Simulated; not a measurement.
# States layer by layer in CN/Ta(110)

The density of states of CN/Ta(110), projected onto the atoms of each layer (LDA, 6 × 6 k-points in the plane). Symbols along the top name the layers, the dashed line is the Fermi level. The brightest or darkest 1 % of values share one colour.

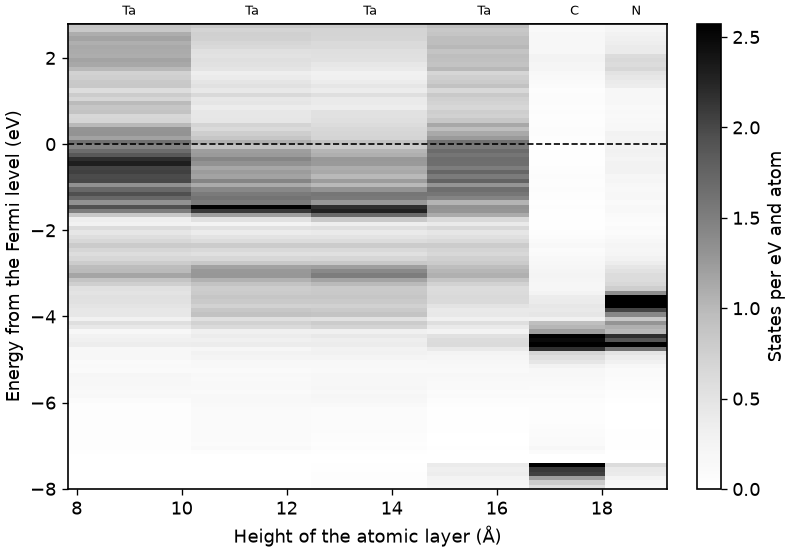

The filled N states in this window gather around −3.8 eV: 58 % of them lie within 0.75 eV of it. Within 1 eV of the Fermi level the Ta layer at 9.0 Å has the most states, 1.47 per eV and atom, and the C layer at 17.5 Å (one atom a cell, where full layers have four) the fewest, 0.05. There is one CN to 31.0 Å² of surface. CN sits on the upper face alone. The lower face is bare. Only some of the empty bands were computed, so the map stops below the last of them and may lack states near its top. Spin–orbit coupling is left out.

Cost of the run (relaxation of atoms and DOS, LDA, Ta16CN, 18 atoms, k-mesh 6×6×1, cutoff 420 eV): 8.2 min of wall time on 4 threads of Arm Neoverse V1, shared host.
